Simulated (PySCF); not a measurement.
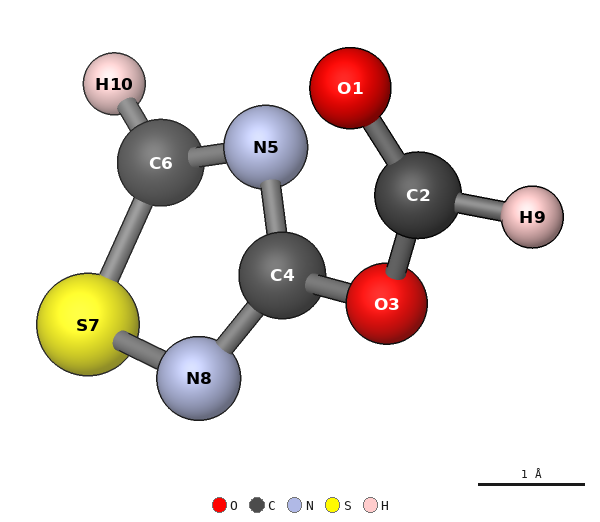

Orthographic view with a scale bar. Geometry: a distorted geometry made from a computed GFN2-xTB structure, not a minimum.

Give an XYZ file in the frame of the picture: x to the right, y up, z towards the viewer, origin at the mean of the atomic positions.

```xyz
10
C3H2N2O2S
O    0.67   1.23   1.89
C    1.31   0.21   1.65
O    1.02  -0.82   0.84
C    0.02  -0.55  -0.11
N   -0.13   0.67  -0.71
C   -1.13   0.52  -1.48
S   -1.82  -1.01  -1.58
N   -0.77  -1.53  -0.44
H    2.40   0.01   2.01
H   -1.57   1.27  -2.08
```

Time and hardware: the PBE0/pcSseg-1 NMR shielding run behind this (10 atoms in its input) took 22 s of wall time on one thread of Arm Neoverse V1, with a peak memory of 0.71 GiB. The host was shared, so the time is rough.
